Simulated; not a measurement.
# F interstitial in BAs: how the atoms around it move

An F interstitial in BAs, a crystal with space group F4̄3m: neutral, in a supercell of 55 atoms whose total spin moment was set to 1 μB. The atoms were relaxed with r²SCAN.

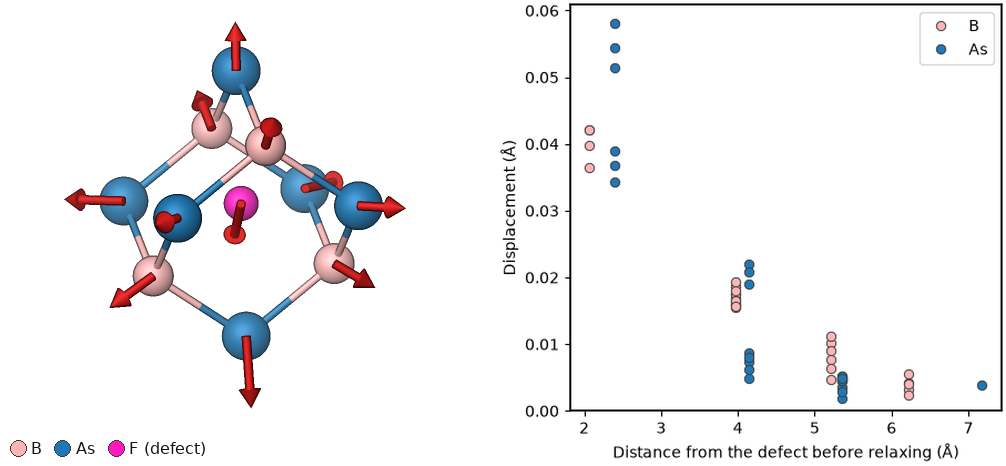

Left: the surroundings of the defect before relaxing, with arrows 24 times as long as the displacements. Right: how far each other atom moves.

The nearest neighbours of the F atom are four B. Their distance from it grows from 2.07 to 2.11 Å on average. They don't all do so alike: afterwards they lie between 2.08 and 2.17 Å away. The largest displacement of another atom is 0.06 Å; beyond 5.1 Å, half the shortest distance between a defect and its periodic image, no atom moves by more than 0.02 Å.

The run (relaxation of atoms, r2SCAN, spin-polarised, B27As27F, 55 atoms, k-mesh 2×2×2, cutoff 500 eV) took 21 min on 4 threads of Arm Neoverse V1, shared host.
